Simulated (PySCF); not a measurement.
```yaml
atoms:
  - { symbol: C, position_ang: [3.9270, -0.6953, 1.4420] }
  - { symbol: C, position_ang: [2.5881, -0.7132, 0.8954] }
  - { symbol: C, position_ang: [1.4744, -0.7338, 0.4390] }
  - { symbol: Si, position_ang: [-0.2377, -0.7348, -0.2479] }
  - { symbol: O, position_ang: [-0.4543, -2.2637, -0.7812] }
  - { symbol: C, position_ang: [-1.5482, -0.0492, 0.9498] }
  - { symbol: C, position_ang: [-2.5372, 0.8334, 0.1757] }
  - { symbol: Si, position_ang: [-1.6128, 1.6952, -1.2457] }
  - { symbol: N, position_ang: [-0.4552, 0.4427, -1.5118] }
  - { symbol: H, position_ang: [4.4292, 0.2319, 1.1666] }
  - { symbol: H, position_ang: [4.4992, -1.5373, 1.0530] }
  - { symbol: H, position_ang: [3.8865, -0.7664, 2.5288] }
  - { symbol: H, position_ang: [-1.2455, -2.4927, -1.2617] }
  - { symbol: H, position_ang: [-2.0771, -0.8322, 1.4963] }
  - { symbol: H, position_ang: [-1.0468, 0.5604, 1.7024] }
  - { symbol: H, position_ang: [-3.0344, 1.5336, 0.8479] }
  - { symbol: H, position_ang: [-3.3251, 0.2053, -0.2461] }
  - { symbol: H, position_ang: [-0.9981, 2.9659, -0.8386] }
  - { symbol: H, position_ang: [-2.4249, 1.8753, -2.4545] }
  - { symbol: H, position_ang: [0.1878, 0.4855, -2.2821] }
```

Geometry: GFN2-xTB.

These are results of PySCF 2.14.0, PBE0/pcSseg-1, SCF density, gas phase, non-relativistic, not measurements.

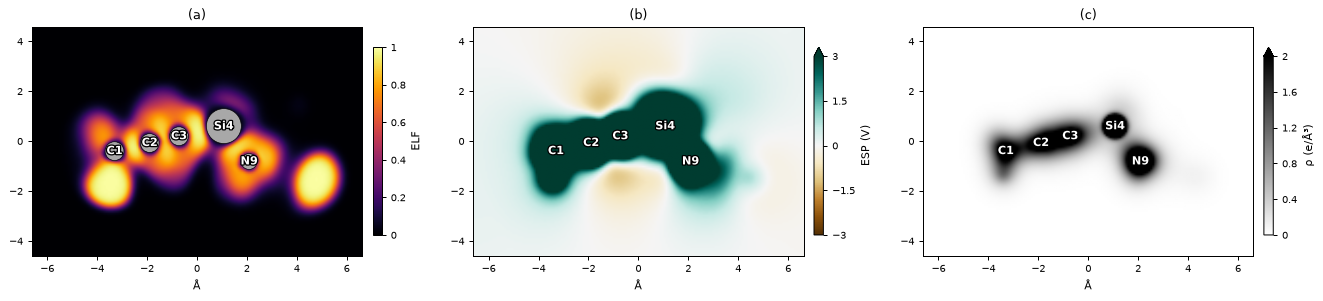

C5H11NOSi2. (a) ELF; (b) molecular electrostatic potential; (c) total electron density on the plane of atoms C3, Si4 and N9. Grey discs cover the atomic cores in the ELF map.

### What does the map show?

The plane passes through C, Si and N nuclei.
C–C (1.20 Å): ρ at the midpoint is about 2.7 e/Å³; the ELF peaks at about 0.85 between the atoms: a short, multiple covalent bond.
Si–N (1.74 Å): the density is about 1.1 e/Å³ at the midpoint; the ELF peaks at about 0.90 between the atoms; a shared but strongly polarised pair.
C–Si (1.84 Å): the density is about 0.95 e/Å³ at the midpoint; the ELF peaks at about 0.95 between the atoms (a covalent bond).
Outside the dense part of the molecule the potential is most negative (−1.2 V) near C3.

Timing: the PBE0/pcSseg-1 NMR shielding run behind this (20 atoms in its input) took 1.8 min of wall time on one thread of Arm Neoverse N1, with a peak memory of 1.1 GiB. The host was shared, so the time is rough.
